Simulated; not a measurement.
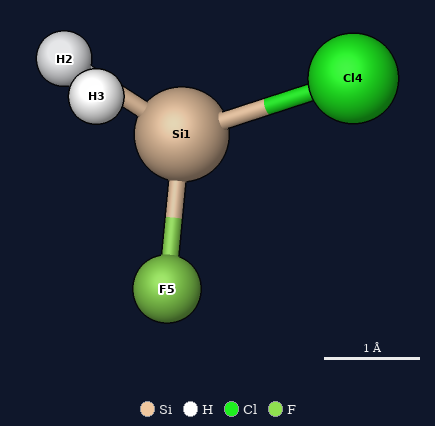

The starting structure (ball-and-stick view, seen at a tilt; atoms are numbered from 1 in the order of the input).

**SiH₂ClF: molecular dynamics (part 1 of 3)**

System: SiH₂ClF.
Method: RKS PBE/def2-SVP.

It belongs to a series of runs on one base structure; here: dynamics from the highest image of the converged band. Figures and captions count atoms from 1; the log counts them from 0 in places.

Input file
```yaml
crystal:
  periodic: [false, false, false]
  atoms:
    - { symbol: Si, position_ang: [-0.306568, -0.001609, 0.398576] }
    - { symbol: H, position_ang: [0.911721, -0.048276, 1.285065] }
    - { symbol: H, position_ang: [1.434866, 0.100217, 0.156673] }
    - { symbol: Cl, position_ang: [-0.661283, 1.712871, -0.71304] }
    - { symbol: F, position_ang: [-0.548735, -1.322502, -0.539774] }
basis:
  gaussian: { orbitals: def2-SVP }
hamiltonian:
  xc: pbe
md:
  timestep: 0.5
  n_steps: 200
  ensemble: nve
  temperature: 100.0
  initial_velocities: maxwell_boltzmann
  seed: 11566
```

Machine: 1 thread of Arm Neoverse V1, 24 GiB of memory available, shared host.

Run as:
```bash
dft run input.yaml --threads 1 --pin off --max-ram 2048MiB --backend cpu --events-out ev --progress --plain --runs-dir out
```

What the program printed
```
Engine: dft, aarch64-unknown-linux-gnu
Functional definition: PBE
  parameter kappa = 0.804
  parameter beta = 0.06672455060314922
  exchange = pbe_x(kappa = kappa, mu = beta*pi^2/3)
  correlation = pbe_c(beta = beta)
655 factors; their error is unknown
mean field evaluation 1: about -23126.8662 eV, gradient 3.1e1 eV
mean field evaluation 2: about -23119.3260 eV, gradient 7.0e1 eV
mean field evaluation 4: about -23128.7701 eV, gradient 2.4e0 eV
mean field evaluation 8: about -23128.7923 eV, gradient 1.0e-1 eV
mean field evaluation 16: about -23128.7401 eV, gradient 4.4e-5 eV
mean field -23128.74013023 eV, -849.9655225629 hartree, gradient 4.4e-5 eV, S^2 0.000000; 0 other end points of the search recorded, 0 dependent functions left out
the calculation of the forces begins
reference -23128.74015662 eV, -849.9655235326 hartree; 21, 21 occupied and 39, 39 virtual orbitals, 655 factors
md step     0: t =     0.00 fs  T =   100.0 K  F+E_penalty+E_count = -23128.74013023 eV  E_kin = 0.038778 eV  conserved = -23128.70135223 eV  (25 SCF iters)
these checks for a lower state are left out or cut short: starts, cluster_reference, orbital_swaps, neighbouring_geometries, increment
655 factors; their error is unknown
mean field -23128.73988432 eV, -849.9655135259 hartree, gradient 2.1e-5 eV, S^2 0.000000; 0 other end points of the search recorded, 0 dependent functions left out
the calculation of the forces begins
reference -23128.73991072 eV, -849.9655144959 hartree; 21, 21 occupied and 39, 39 virtual orbitals, 655 factors
md step     1: t =     0.50 fs  T =    99.4 K  F+E_penalty+E_count = -23128.73988432 eV  E_kin = 0.038532 eV  conserved = -23128.70135205 eV  (22 SCF iters)
[... from here on the SCF iterations and repeated set-up lines of each step are left out, up to the last step ...]
md step     2: t =     1.00 fs  T =    97.6 K  F+E_penalty+E_count = -23128.73919945 eV  E_kin = 0.037850 eV  conserved = -23128.70134928 eV  (22 SCF iters)
md step     3: t =     1.50 fs  T =    94.8 K  F+E_penalty+E_count = -23128.73812159 eV  E_kin = 0.036777 eV  conserved = -23128.70134484 eV  (22 SCF iters)
md step     4: t =     2.00 fs  T =    91.2 K  F+E_penalty+E_count = -23128.73672248 eV  E_kin = 0.035383 eV  conserved = -23128.70133919 eV  (23 SCF iters)
md step     5: t =     2.50 fs  T =    87.1 K  F+E_penalty+E_count = -23128.73509298 eV  E_kin = 0.033760 eV  conserved = -23128.70133290 eV  (22 SCF iters)
md step     6: t =     3.00 fs  T =    82.5 K  F+E_penalty+E_count = -23128.73333436 eV  E_kin = 0.032008 eV  conserved = -23128.70132652 eV  (22 SCF iters)
md step     7: t =     3.50 fs  T =    78.0 K  F+E_penalty+E_count = -23128.73154956 eV  E_kin = 0.030229 eV  conserved = -23128.70132088 eV  (22 SCF iters)
md step     8: t =     4.00 fs  T =    73.5 K  F+E_penalty+E_count = -23128.72983367 eV  E_kin = 0.028518 eV  conserved = -23128.70131577 eV  (24 SCF iters)
md step     9: t =     4.50 fs  T =    69.5 K  F+E_penalty+E_count = -23128.72826927 eV  E_kin = 0.026957 eV  conserved = -23128.70131178 eV  (24 SCF iters)
md step    10: t =     5.00 fs  T =    66.0 K  F+E_penalty+E_count = -23128.72692097 eV  E_kin = 0.025612 eV  conserved = -23128.70130897 eV  (23 SCF iters)
md step    11: t =     5.50 fs  T =    63.3 K  F+E_penalty+E_count = -23128.72583491 eV  E_kin = 0.024527 eV  conserved = -23128.70130752 eV  (23 SCF iters)
md step    12: t =     6.00 fs  T =    61.2 K  F+E_penalty+E_count = -23128.72503966 eV  E_kin = 0.023733 eV  conserved = -23128.70130673 eV  (23 SCF iters)
md step    13: t =     6.50 fs  T =    59.9 K  F+E_penalty+E_count = -23128.72455215 eV  E_kin = 0.023246 eV  conserved = -23128.70130607 eV  (23 SCF iters)
md step    14: t =     7.00 fs  T =    59.5 K  F+E_penalty+E_count = -23128.72438417 eV  E_kin = 0.023080 eV  conserved = -23128.70130450 eV  (23 SCF iters)
md step    15: t =     7.50 fs  T =    60.0 K  F+E_penalty+E_count = -23128.72455362 eV  E_kin = 0.023251 eV  conserved = -23128.70130273 eV  (23 SCF iters)
md step    16: t =     8.00 fs  T =    61.4 K  F+E_penalty+E_count = -23128.72509032 eV  E_kin = 0.023791 eV  conserved = -23128.70129952 eV  (23 SCF iters)
md step    17: t =     8.50 fs  T =    63.8 K  F+E_penalty+E_count = -23128.72604765 eV  E_kin = 0.024754 eV  conserved = -23128.70129404 eV  (30 SCF iters)
md step    18: t =     9.00 fs  T =    67.6 K  F+E_penalty+E_count = -23128.72751116 eV  E_kin = 0.026225 eV  conserved = -23128.70128651 eV  (31 SCF iters)
md step    19: t =     9.50 fs  T =    73.0 K  F+E_penalty+E_count = -23128.72960321 eV  E_kin = 0.028327 eV  conserved = -23128.70127633 eV  (30 SCF iters)
md step    20: t =    10.00 fs  T =    80.5 K  F+E_penalty+E_count = -23128.73248894 eV  E_kin = 0.031226 eV  conserved = -23128.70126332 eV  (26 SCF iters)
md step    21: t =    10.50 fs  T =    90.6 K  F+E_penalty+E_count = -23128.73637945 eV  E_kin = 0.035132 eV  conserved = -23128.70124731 eV  (30 SCF iters)
md step    22: t =    11.00 fs  T =   103.9 K  F+E_penalty+E_count = -23128.74153516 eV  E_kin = 0.040307 eV  conserved = -23128.70122807 eV  (30 SCF iters)
md step    23: t =    11.50 fs  T =   121.4 K  F+E_penalty+E_count = -23128.74827008 eV  E_kin = 0.047065 eV  conserved = -23128.70120528 eV  (30 SCF iters)
md step    24: t =    12.00 fs  T =   143.8 K  F+E_penalty+E_count = -23128.75695829 eV  E_kin = 0.055780 eV  conserved = -23128.70117842 eV  (31 SCF iters)
md step    25: t =    12.50 fs  T =   172.5 K  F+E_penalty+E_count = -23128.76804332 eV  E_kin = 0.066896 eV  conserved = -23128.70114684 eV  (30 SCF iters)
md step    26: t =    13.00 fs  T =   208.7 K  F+E_penalty+E_count = -23128.78205053 eV  E_kin = 0.080941 eV  conserved = -23128.70110972 eV  (30 SCF iters)
md step    27: t =    13.50 fs  T =   254.1 K  F+E_penalty+E_count = -23128.79960182 eV  E_kin = 0.098536 eV  conserved = -23128.70106627 eV  (29 SCF iters)
md step    28: t =    14.00 fs  T =   310.5 K  F+E_penalty+E_count = -23128.82143085 eV  E_kin = 0.120415 eV  conserved = -23128.70101583 eV  (28 SCF iters)
md step    29: t =    14.50 fs  T =   380.2 K  F+E_penalty+E_count = -23128.84839642 eV  E_kin = 0.147438 eV  conserved = -23128.70095813 eV  (28 SCF iters)
md step    30: t =    15.00 fs  T =   465.7 K  F+E_penalty+E_count = -23128.88149051 eV  E_kin = 0.180597 eV  conserved = -23128.70089352 eV  (28 SCF iters)
md step    31: t =    15.50 fs  T =   569.9 K  F+E_penalty+E_count = -23128.92183751 eV  E_kin = 0.221014 eV  conserved = -23128.70082378 eV  (29 SCF iters)
md step    32: t =    16.00 fs  T =   696.1 K  F+E_penalty+E_count = -23128.97067710 eV  E_kin = 0.269926 eV  conserved = -23128.70075093 eV  (29 SCF iters)
md step    33: t =    16.50 fs  T =   847.5 K  F+E_penalty+E_count = -23129.02933030 eV  E_kin = 0.328650 eV  conserved = -23128.70068002 eV  (28 SCF iters)
md step    34: t =    17.00 fs  T =  1027.7 K  F+E_penalty+E_count = -23129.09913356 eV  E_kin = 0.398515 eV  conserved = -23128.70061861 eV  (28 SCF iters)
md step    35: t =    17.50 fs  T =  1239.8 K  F+E_penalty+E_count = -23129.18133460 eV  E_kin = 0.480757 eV  conserved = -23128.70057765 eV  (28 SCF iters)
md step    36: t =    18.00 fs  T =  1486.3 K  F+E_penalty+E_count = -23129.27693776 eV  E_kin = 0.576364 eV  conserved = -23128.70057376 eV  (28 SCF iters)
md step    37: t =    18.50 fs  T =  1768.7 K  F+E_penalty+E_count = -23129.38648154 eV  E_kin = 0.685853 eV  conserved = -23128.70062810 eV  (28 SCF iters)
md step    38: t =    19.00 fs  T =  2086.2 K  F+E_penalty+E_count = -23129.50974788 eV  E_kin = 0.808984 eV  conserved = -23128.70076426 eV  (27 SCF iters)
md step    39: t =    19.50 fs  T =  2435.5 K  F+E_penalty+E_count = -23129.64542667 eV  E_kin = 0.944420 eV  conserved = -23128.70100663 eV  (26 SCF iters)
md step    40: t =    20.00 fs  T =  2809.4 K  F+E_penalty+E_count = -23129.79079462 eV  E_kin = 1.089426 eV  conserved = -23128.70136833 eV  (28 SCF iters)
md step    41: t =    20.50 fs  T =  3196.9 K  F+E_penalty+E_count = -23129.94155030 eV  E_kin = 1.239712 eV  conserved = -23128.70183870 eV  (28 SCF iters)
md step    42: t =    21.00 fs  T =  3583.5 K  F+E_penalty+E_count = -23130.09197781 eV  E_kin = 1.389605 eV  conserved = -23128.70237271 eV  (28 SCF iters)
md step    43: t =    21.50 fs  T =  3952.4 K  F+E_penalty+E_count = -23130.23557357 eV  E_kin = 1.532680 eV  conserved = -23128.70289388 eV  (28 SCF iters)
md step    44: t =    22.00 fs  T =  4288.0 K  F+E_penalty+E_count = -23130.36610278 eV  E_kin = 1.662788 eV  conserved = -23128.70331461 eV  (26 SCF iters)
md step    45: t =    22.50 fs  T =  4578.0 K  F+E_penalty+E_count = -23130.47883086 eV  E_kin = 1.775270 eV  conserved = -23128.70356040 eV  (26 SCF iters)
md step    46: t =    23.00 fs  T =  4817.1 K  F+E_penalty+E_count = -23130.57156941 eV  E_kin = 1.867975 eV  conserved = -23128.70359449 eV  (27 SCF iters)
md step    47: t =    23.50 fs  T =  5007.3 K  F+E_penalty+E_count = -23130.64516862 eV  E_kin = 1.941732 eV  conserved = -23128.70343642 eV  (27 SCF iters)
md step    48: t =    24.00 fs  T =  5157.6 K  F+E_penalty+E_count = -23130.70317828 eV  E_kin = 2.000015 eV  conserved = -23128.70316348 eV  (27 SCF iters)
md step    49: t =    24.50 fs  T =  5280.7 K  F+E_penalty+E_count = -23130.75065553 eV  E_kin = 2.047767 eV  conserved = -23128.70288902 eV  (27 SCF iters)
md step    50: t =    25.00 fs  T =  5389.0 K  F+E_penalty+E_count = -23130.79245164 eV  E_kin = 2.089731 eV  conserved = -23128.70272033 eV  (27 SCF iters)
md step    51: t =    25.50 fs  T =  5490.0 K  F+E_penalty+E_count = -23130.83161261 eV  E_kin = 2.128900 eV  conserved = -23128.70271261 eV  (27 SCF iters)
md step    52: t =    26.00 fs  T =  5584.9 K  F+E_penalty+E_count = -23130.86855650 eV  E_kin = 2.165707 eV  conserved = -23128.70284940 eV  (27 SCF iters)
md step    53: t =    26.50 fs  T =  5668.9 K  F+E_penalty+E_count = -23130.90132816 eV  E_kin = 2.198270 eV  conserved = -23128.70305777 eV  (26 SCF iters)
md step    54: t =    27.00 fs  T =  5733.8 K  F+E_penalty+E_count = -23130.92670769 eV  E_kin = 2.223459 eV  conserved = -23128.70324882 eV  (26 SCF iters)
md step    55: t =    27.50 fs  T =  5771.9 K  F+E_penalty+E_count = -23130.94158108 eV  E_kin = 2.238226 eV  conserved = -23128.70335545 eV  (27 SCF iters)
md step    56: t =    28.00 fs  T =  5778.2 K  F+E_penalty+E_count = -23130.94400521 eV  E_kin = 2.240654 eV  conserved = -23128.70335155 eV  (27 SCF iters)
md step    57: t =    28.50 fs  T =  5751.8 K  F+E_penalty+E_count = -23130.93367586 eV  E_kin = 2.230429 eV  conserved = -23128.70324693 eV  (27 SCF iters)
md step    58: t =    29.00 fs  T =  5695.9 K  F+E_penalty+E_count = -23130.91183960 eV  E_kin = 2.208767 eV  conserved = -23128.70307304 eV  (27 SCF iters)
md step    59: t =    29.50 fs  T =  5616.6 K  F+E_penalty+E_count = -23130.88086204 eV  E_kin = 2.177997 eV  conserved = -23128.70286487 eV  (26 SCF iters)
md step    60: t =    30.00 fs  T =  5521.3 K  F+E_penalty+E_count = -23130.84369562 eV  E_kin = 2.141041 eV  conserved = -23128.70265497 eV  (27 SCF iters)
md step    61: t =    30.50 fs  T =  5417.8 K  F+E_penalty+E_count = -23130.80339253 eV  E_kin = 2.100927 eV  conserved = -23128.70246580 eV  (27 SCF iters)
md step    62: t =    31.00 fs  T =  5313.4 K  F+E_penalty+E_count = -23130.76274503 eV  E_kin = 2.060435 eV  conserved = -23128.70231032 eV  (27 SCF iters)
md step    63: t =    31.50 fs  T =  5213.9 K  F+E_penalty+E_count = -23130.72405781 eV  E_kin = 2.021861 eV  conserved = -23128.70219631 eV  (26 SCF iters)
md step    64: t =    32.00 fs  T =  5123.8 K  F+E_penalty+E_count = -23130.68901619 eV  E_kin = 1.986890 eV  conserved = -23128.70212616 eV  (27 SCF iters)
md step    65: t =    32.50 fs  T =  5045.4 K  F+E_penalty+E_count = -23130.65862438 eV  E_kin = 1.956523 eV  conserved = -23128.70210148 eV  (27 SCF iters)
md step    66: t =    33.00 fs  T =  4979.8 K  F+E_penalty+E_count = -23130.63317561 eV  E_kin = 1.931054 eV  conserved = -23128.70212167 eV  (27 SCF iters)
md step    67: t =    33.50 fs  T =  4925.6 K  F+E_penalty+E_count = -23130.61224814 eV  E_kin = 1.910062 eV  conserved = -23128.70218624 eV  (27 SCF iters)
md step    68: t =    34.00 fs  T =  4880.1 K  F+E_penalty+E_count = -23130.59470817 eV  E_kin = 1.892413 eV  conserved = -23128.70229476 eV  (27 SCF iters)
md step    69: t =    34.50 fs  T =  4838.5 K  F+E_penalty+E_count = -23130.57871798 eV  E_kin = 1.876272 eV  conserved = -23128.70244560 eV  (27 SCF iters)
md step    70: t =    35.00 fs  T =  4794.3 K  F+E_penalty+E_count = -23130.56176509 eV  E_kin = 1.859131 eV  conserved = -23128.70263428 eV  (27 SCF iters)
md step    71: t =    35.50 fs  T =  4739.5 K  F+E_penalty+E_count = -23130.54073539 eV  E_kin = 1.837883 eV  conserved = -23128.70285207 eV  (27 SCF iters)
md step    72: t =    36.00 fs  T =  4664.9 K  F+E_penalty+E_count = -23130.51205801 eV  E_kin = 1.808974 eV  conserved = -23128.70308373 eV  (27 SCF iters)
md step    73: t =    36.50 fs  T =  4561.0 K  F+E_penalty+E_count = -23130.47195633 eV  E_kin = 1.768652 eV  conserved = -23128.70330441 eV  (27 SCF iters)
md step    74: t =    37.00 fs  T =  4418.4 K  F+E_penalty+E_count = -23130.41684716 eV  E_kin = 1.713369 eV  conserved = -23128.70347774 eV  (27 SCF iters)
md step    75: t =    37.50 fs  T =  4230.1 K  F+E_penalty+E_count = -23130.34392037 eV  E_kin = 1.640365 eV  conserved = -23128.70355545 eV  (27 SCF iters)
md step    76: t =    38.00 fs  T =  3993.0 K  F+E_penalty+E_count = -23130.25188951 eV  E_kin = 1.548406 eV  conserved = -23128.70348362 eV  (27 SCF iters)
md step    77: t =    38.50 fs  T =  3709.8 K  F+E_penalty+E_count = -23130.14181789 eV  E_kin = 1.438604 eV  conserved = -23128.70321367 eV  (27 SCF iters)
md step    78: t =    39.00 fs  T =  3391.4 K  F+E_penalty+E_count = -23130.01783566 eV  E_kin = 1.315108 eV  conserved = -23128.70272762 eV  (27 SCF iters)
md step    79: t =    39.50 fs  T =  3056.8 K  F+E_penalty+E_count = -23129.88741603 eV  E_kin = 1.185360 eV  conserved = -23128.70205579 eV  (25 SCF iters)
md step    80: t =    40.00 fs  T =  2732.4 K  F+E_penalty+E_count = -23129.76087527 eV  E_kin = 1.059580 eV  conserved = -23128.70129518 eV  (27 SCF iters)
md step    81: t =    40.50 fs  T =  2448.0 K  F+E_penalty+E_count = -23129.64987437 eV  E_kin = 0.949275 eV  conserved = -23128.70059987 eV  (27 SCF iters)
md step    82: t =    41.00 fs  T =  2230.5 K  F+E_penalty+E_count = -23129.56508397 eV  E_kin = 0.864947 eV  conserved = -23128.70013692 eV  (27 SCF iters)
md step    83: t =    41.50 fs  T =  2098.2 K  F+E_penalty+E_count = -23129.51365530 eV  E_kin = 0.813630 eV  conserved = -23128.70002551 eV  (27 SCF iters)
md step    84: t =    42.00 fs  T =  2055.6 K  F+E_penalty+E_count = -23129.49741261 eV  E_kin = 0.797127 eV  conserved = -23128.70028538 eV  (27 SCF iters)
md step    85: t =    42.50 fs  T =  2093.2 K  F+E_penalty+E_count = -23129.51252654 eV  E_kin = 0.811698 eV  conserved = -23128.70082842 eV  (27 SCF iters)
md step    86: t =    43.00 fs  T =  2190.2 K  F+E_penalty+E_count = -23129.55081179 eV  E_kin = 0.849315 eV  conserved = -23128.70149647 eV  (27 SCF iters)
md step    87: t =    43.50 fs  T =  2320.8 K  F+E_penalty+E_count = -23129.60208354 eV  E_kin = 0.899956 eV  conserved = -23128.70212732 eV  (27 SCF iters)
md step    88: t =    44.00 fs  T =  2460.2 K  F+E_penalty+E_count = -23129.65661771 eV  E_kin = 0.954009 eV  conserved = -23128.70260843 eV  (27 SCF iters)
md step    89: t =    44.50 fs  T =  2589.1 K  F+E_penalty+E_count = -23129.70691127 eV  E_kin = 1.004018 eV  conserved = -23128.70289286 eV  (28 SCF iters)
md step    90: t =    45.00 fs  T =  2696.0 K  F+E_penalty+E_count = -23129.74844521 eV  E_kin = 1.045453 eV  conserved = -23128.70299210 eV  (28 SCF iters)
md step    91: t =    45.50 fs  T =  2776.4 K  F+E_penalty+E_count = -23129.77956745 eV  E_kin = 1.076617 eV  conserved = -23128.70295011 eV  (28 SCF iters)
md step    92: t =    46.00 fs  T =  2831.6 K  F+E_penalty+E_count = -23129.80084968 eV  E_kin = 1.098029 eV  conserved = -23128.70282048 eV  (28 SCF iters)
md step    93: t =    46.50 fs  T =  2866.7 K  F+E_penalty+E_count = -23129.81427979 eV  E_kin = 1.111630 eV  conserved = -23128.70265011 eV  (28 SCF iters)
md step    94: t =    47.00 fs  T =  2888.4 K  F+E_penalty+E_count = -23129.82252880 eV  E_kin = 1.120055 eV  conserved = -23128.70247368 eV  (28 SCF iters)
md step    95: t =    47.50 fs  T =  2903.9 K  F+E_penalty+E_count = -23129.82839381 eV  E_kin = 1.126080 eV  conserved = -23128.70231404 eV  (28 SCF iters)
md step    96: t =    48.00 fs  T =  2919.8 K  F+E_penalty+E_count = -23129.83442508 eV  E_kin = 1.132241 eV  conserved = -23128.70218419 eV  (28 SCF iters)
md step    97: t =    48.50 fs  T =  2941.4 K  F+E_penalty+E_count = -23129.84270488 eV  E_kin = 1.140615 eV  conserved = -23128.70209027 eV  (28 SCF iters)
md step    98: t =    49.00 fs  T =  2972.6 K  F+E_penalty+E_count = -23129.85473616 eV  E_kin = 1.152701 eV  conserved = -23128.70203484 eV  (26 SCF iters)
md step    99: t =    49.50 fs  T =  3015.6 K  F+E_penalty+E_count = -23129.87139235 eV  E_kin = 1.169373 eV  conserved = -23128.70201915 eV  (28 SCF iters)
md step   100: t =    50.00 fs  T =  3070.9 K  F+E_penalty+E_count = -23129.89289602 eV  E_kin = 1.190852 eV  conserved = -23128.70204397 eV  (28 SCF iters)
md step   101: t =    50.50 fs  T =  3137.6 K  F+E_penalty+E_count = -23129.91881861 eV  E_kin = 1.216710 eV  conserved = -23128.70210812 eV  (28 SCF iters)
md step   102: t =    51.00 fs  T =  3212.9 K  F+E_penalty+E_count = -23129.94810923 eV  E_kin = 1.245901 eV  conserved = -23128.70220825 eV  (28 SCF iters)
md step   103: t =    51.50 fs  T =  3292.7 K  F+E_penalty+E_count = -23129.97916292 eV  E_kin = 1.276825 eV  conserved = -23128.70233746 eV  (28 SCF iters)
md step   104: t =    52.00 fs  T =  3371.7 K  F+E_penalty+E_count = -23130.00995704 eV  E_kin = 1.307477 eV  conserved = -23128.70247982 eV  (28 SCF iters)
md step   105: t =    52.50 fs  T =  3444.5 K  F+E_penalty+E_count = -23130.03831369 eV  E_kin = 1.335704 eV  conserved = -23128.70261004 eV  (28 SCF iters)
md step   106: t =    53.00 fs  T =  3506.2 K  F+E_penalty+E_count = -23130.06232376 eV  E_kin = 1.359637 eV  conserved = -23128.70268680 eV  (28 SCF iters)
md step   107: t =    53.50 fs  T =  3554.3 K  F+E_penalty+E_count = -23130.08096784 eV  E_kin = 1.378306 eV  conserved = -23128.70266206 eV  (28 SCF iters)
```

Run time: the PBE/def2-SVP dynamics run behind this (5 atoms in its input) took 4 min of wall time on one thread of Arm Neoverse V1. The machine was shared, so the time is rough. The program was a development build.
